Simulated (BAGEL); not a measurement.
**[AlClFH2]− (SMILES [F][AlH2-][Cl]): a chain of runs**

We compute a single-point energy (HF/6-31G*), then a structure relaxation (CASSCF(2,2)/6-31G*) of [AlClFH2]−. 

The results are computed with BAGEL 1.2.2.

## 1. The molecule

[AlClFH2]−: 5 atoms, total charge -1, spin state singlet. SMILES: `[F][AlH2-][Cl]`. Geometry: a GFN2-xTB relaxation, a rough one for these elements and not checked as a minimum.

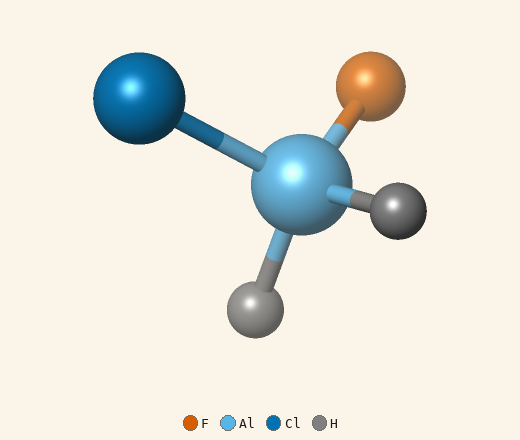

The structure, seen from a chosen angle (fluorine orange, aluminium blue, chlorine blue, hydrogen grey).

## 2. A single-point energy at HF/6-31G(d) (density fitting with svp-jkfit, spherical functions) (run 1)

The input, calc.json:

```json
{ "bagel": [

{
  "title": "molecule",
  "basis": "6-31gs.json",
  "df_basis": "svp-jkfit",
  "angstrom": "true",
  "geometry": [
    { "atom": "F", "xyz": [      -1.193270,       0.114160,       1.228710 ] },
    { "atom": "Al", "xyz": [      -0.086940,       0.062310,      -0.052380 ] },
    { "atom": "Cl", "xyz": [       1.653880,      -0.992940,       0.511330 ] },
    { "atom": "H", "xyz": [      -0.732650,      -0.721820,      -1.269020 ] },
    { "atom": "H", "xyz": [       0.358980,       1.538300,      -0.418630 ] }
  ]
},

{
  "title": "hf",
  "charge": -1
},

{
  "title": "print",
  "file": "orbitals.molden",
  "orbitals": "true"
}

]}
```

The basis set 6-31G* is read from a file made from the Basis Set Exchange's data (not shown).

On the command line:

```console
$ BAGEL_NUM_THREADS=1 BAGEL calc.json > calc.out
```

Output:

```text
* using 1 threads per process

  ===============================================================
  ===============================================================

  *** Geometry ***

  { "atom" : "F", "xyz" : [     -2.254953,      0.215731,      2.321925 ] },
  { "atom" : "Al", "xyz" : [     -0.164293,      0.117749,     -0.098984 ] },
  { "atom" : "Cl", "xyz" : [      3.125380,     -1.876385,      0.966274 ] },
  { "atom" : "H", "xyz" : [     -1.384508,     -1.364042,     -2.398100 ] },
  { "atom" : "H", "xyz" : [      0.678374,      2.906966,     -0.791096 ] },

  Number of auxiliary basis functions:      369

  Since a DF basis is specified, we compute 2- and 3-index integrals:
    o Being stored without compression. Storage requirement is 0.009 GB

  Number of basis functions:       54
  Number of electrons      :       41

    * METHOD: MOLECULE                             0.10

  *** RHF ***

  === Nuclear Repulsion ===
   136.1868319180

      * DIIS with orbital gradients will be used.

  === RHF iteration (6-31gs.json) ===
      0       -802.01593439          0.02328831           0.02
      1       -802.11952650          0.01486948           0.02
      2       -802.16900260          0.00116297           0.02
      3       -802.16961290          0.00023993           0.02
      4       -802.16965107          0.00004559           0.02
      5       -802.16965226          0.00001052           0.02
      6       -802.16965233          0.00000319           0.02
      7       -802.16965233          0.00000067           0.02
      8       -802.16965233          0.00000025           0.02
      9       -802.16965233          0.00000005           0.02
     10       -802.16965233          0.00000001           0.02
     11       -802.16965233          0.00000000           0.02
    * SCF iteration converged.

    * Permanent dipole moment:
           (   -0.356276,     0.297525,    -0.337309) a.u.

    * METHOD: HF                                   0.34

    * METHOD: PRINT                                0.01

  ===============================================================
```

Wall time 0.6 s (1 thread of Arm Neoverse V2, shared host).

## 3. A structure relaxation at CASSCF(2,2)/6-31G(d) (density fitting with svp-jkfit, spherical functions, 2 states averaged) (run 2)

The input, calc.json:

```json
{ "bagel" : [

{
  "title" : "molecule",
  "basis" : "6-31gs.json",
  "df_basis" : "svp-jkfit",
  "angstrom" : true,
  "geometry" : [
    { "atom" : "F", "xyz" : [   -1.193270,    0.114160,    1.228710 ] },
    { "atom" : "Al", "xyz" : [   -0.086940,    0.062310,   -0.052380 ] },
    { "atom" : "Cl", "xyz" : [    1.653880,   -0.992940,    0.511330 ] },
    { "atom" : "H", "xyz" : [   -0.732650,   -0.721820,   -1.269020 ] },
    { "atom" : "H", "xyz" : [    0.358980,    1.538300,   -0.418630 ] }
  ]
},
{ "title" : "hf", "charge" : -1 },
{
  "title" : "optimize",
  "target" : 0,
  "internal" : false,
  "maxiter" : 40,
  "method" : [
    {
      "title" : "casscf",
      "nstate" : 2,
      "nact" : 2,
      "nclosed" : 20,
      "charge" : -1,
      "active" : [14, 23],
      "maxiter" : 200,
      "natocc" : true
    }
  ]
}

]}
```

The basis set 6-31G* is read from a file made from the Basis Set Exchange's data (not shown).

On the command line:

```console
$ BAGEL_NUM_THREADS=1 BAGEL calc.json > calc.out
```

Output:

```text
* using 1 threads per process

  ===============================================================
  ===============================================================

  *** Geometry ***

  { "atom" : "F", "xyz" : [     -2.254953,      0.215731,      2.321925 ] },
  { "atom" : "Al", "xyz" : [     -0.164293,      0.117749,     -0.098984 ] },
  { "atom" : "Cl", "xyz" : [      3.125380,     -1.876385,      0.966274 ] },
  { "atom" : "H", "xyz" : [     -1.384508,     -1.364042,     -2.398100 ] },
  { "atom" : "H", "xyz" : [      0.678374,      2.906966,     -0.791096 ] },

  Number of auxiliary basis functions:      369

  Since a DF basis is specified, we compute 2- and 3-index integrals:
    o Being stored without compression. Storage requirement is 0.009 GB

  Number of basis functions:       54
  Number of electrons      :       41

    * METHOD: MOLECULE                             0.10

  *** RHF ***

  === Nuclear Repulsion ===
   136.1868319180

      * DIIS with orbital gradients will be used.

  === RHF iteration (6-31gs.json) ===
      0       -802.01593439          0.02328831           0.02
      1       -802.11952650          0.01486948           0.02
      2       -802.16900260          0.00116297           0.02
      3       -802.16961290          0.00023993           0.02
      4       -802.16965107          0.00004559           0.02
      5       -802.16965226          0.00001052           0.02
[... 4 lines of this table left out ...]
     10       -802.16965233          0.00000001           0.02
     11       -802.16965233          0.00000000           0.02
    * SCF iteration converged.

    * Permanent dipole moment:
           (   -0.356276,     0.297525,    -0.337309) a.u.

    * METHOD: HF                                   0.35

    * Use approximate Hessian for optimization
  ---------------------------
      CASSCF calculation
  ---------------------------

    ==== Active orbitals : =====
         Orbital 14
         Orbital 23
    ============================

    * nstate   :      2
    * nclosed  :     20
    * nact     :      2
    * nvirt    :     32
  === CASSCF iteration (6-31gs.json) ===

    * Using the second-order algorithm

      0  0      -802.16966457     2.14e-02      0.01
      0  1      -801.60519143     0.00e+00      0.01

      1  0      -802.15378877     3.00e-03      0.13
      1  1      -801.66897599     0.00e+00      0.13

[... 33 lines of this table left out ...]
     13  0      -802.16733196     1.38e-09      0.10
     13  1      -801.86483547     0.00e+00      0.10

    * Second-order optimization converged. *
[... 71 further lines ...]
  * Gradient computed with                              1.83

  === Convergence status ===

                         Maximum     Tolerance   Converged?
  * Gradient            0.028135      0.000300           No
  * Displacement        0.028067      0.001200           No
  * Energy change    -802.167332      0.000001           No

  *** Geometry optimization started ***
     iter         energy               grad rms       time

      1       -802.16733196          0.01273121        3.53
      2       -802.16882609          0.00924538        2.44
      3       -802.17177733          0.00412813        2.28
      4       -802.17190978          0.00165817        2.71
      5       -802.17226124          0.00229809        2.55
      6       -802.17200870          0.00071922        2.52
[... 31 lines of this table left out ...]
     38       -802.17202737          0.00052795        2.50
     39       -802.17238012          0.00152224        2.17

  *** Geometry ***

  { "atom" : "F", "xyz" : [     -2.283091,      0.223941,      2.336253 ] },
  { "atom" : "Al", "xyz" : [     -0.277769,      0.188589,     -0.141143 ] },
  { "atom" : "Cl", "xyz" : [      3.233812,     -1.941214,      0.998170 ] },
  { "atom" : "H", "xyz" : [     -1.473198,     -1.372443,     -2.485526 ] },
  { "atom" : "H", "xyz" : [      0.652153,      3.022660,     -0.826784 ] },

    * METHOD: OPTIMIZE                            99.60

  ===============================================================
```

Run time: 1.7 min. Hardware: 1 thread of Arm Neoverse V2, shared host.

The run stopped without converging.

## 4. Outcome

| quantity | value |
| --- | --- |
| run 1, HF/6-31G*: total energy | -802.16965 Eh |
| run 1, HF/6-31G*: HOMO energy | -5.49 eV |
| run 1, HF/6-31G*: LUMO energy | 8.44 eV |
| run 1, HF/6-31G*: HOMO–LUMO gap | 13.94 eV |
| run 2, CASSCF(2,2)/6-31G* | no result (not converged) |

What this shows: 1 of the 2 runs gave no usable result.
